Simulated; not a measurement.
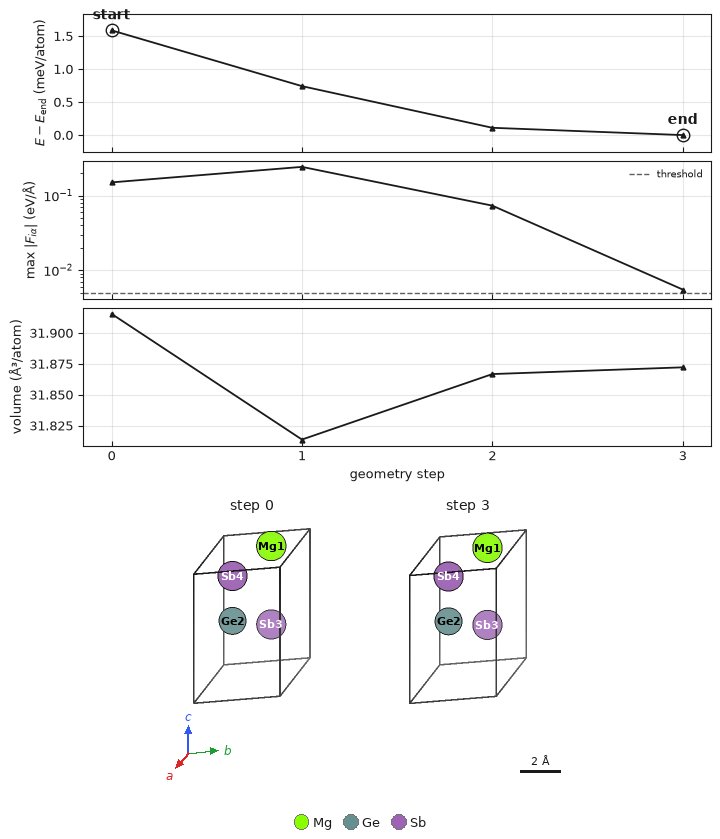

First and last geometry of a relaxation of solid MgGeSb2 (a generated structure, set up in P3m1), with the history of the run. Style: spheres-only. Shown: the cell of the calculation, from a free direction.

The calculation used DFT, HSE06, plane waves, PAW.

Input
```yaml
crystal:
  lattice:
    - [4.4542154234, 0.0, 0.0]
    - [-2.2271077117, 3.8574637106, 0.0]
    - [0.0, 0.0, 7.4299923475]
  atoms:
    - { symbol: Mg, position: [0.3333333333, 0.6666666667, -0.0161092917] }
    - { symbol: Ge, position: [0.6666666667, 0.3333333333, 0.5209542667] }
    - { symbol: Sb, position: [0.3333333333, 0.6666666667, 0.3760566723] }
    - { symbol: Sb, position: [0.6666666667, 0.3333333333, 0.8690983526] }
kpoints:
  mp_grid: { grid: [6, 6, 2] }
hamiltonian:
  xc: hse06
scf:
  occupations: { method: fermi_dirac, width: 0.02 }
relax:
  f_tol: 0.005
  cell: {}
output:
  write_density: true
  write_potential: true
  elf: true
  volumetric_format: npy
```

Launched with:
```bash
dft run input.yaml --threads 2 --pin off --max-ram 2211MiB --backend cpu --events-out ev --progress --plain --runs-dir out
```

Q: Read the history and describe the run.

A: The run was cut off at its time limit before the relaxation converged, so the last structure is only a point on the way. The energy falls by 1.6 meV per atom in 3 geometry steps. Largest force component: 0.15 eV/Å at the start, 0.0055 eV/Å at the end. Pressure: −0.13 GPa at the start and 0.01 GPa at the end. The largest move relative to the cell is that of Mg1, 0.042 Å along −c. By element the largest moves are Mg 0.042 Å, Sb 0.031 Å, Ge 0.013 Å. The drawn cell changes as follows: a = b 4.454 → 4.471 Å (+0.4 %), c 7.430 → 7.365 Å (−0.9 %); the volume changes by −0.1 %. Near-neighbour distances that change, for instance: Mg1–Sb4 2.709 → 2.694 Å, Mg1–Sb3 2.914 → 2.928 Å, Ge2–Sb3 2.788 → 2.799 Å, Ge2–Sb4 2.587 → 2.582 Å. The space group stays P3m1 (No. 156).

Time and hardware: the HSE06 relaxation behind this (4 atoms in its input) was stopped at its time limit after 15 min of wall time on 2 threads of Intel Xeon at 2.5 GHz (Skylake/Cascade Lake), with a peak memory of 1.5 GiB. The host was shared, so the time is rough. The program was a development build.
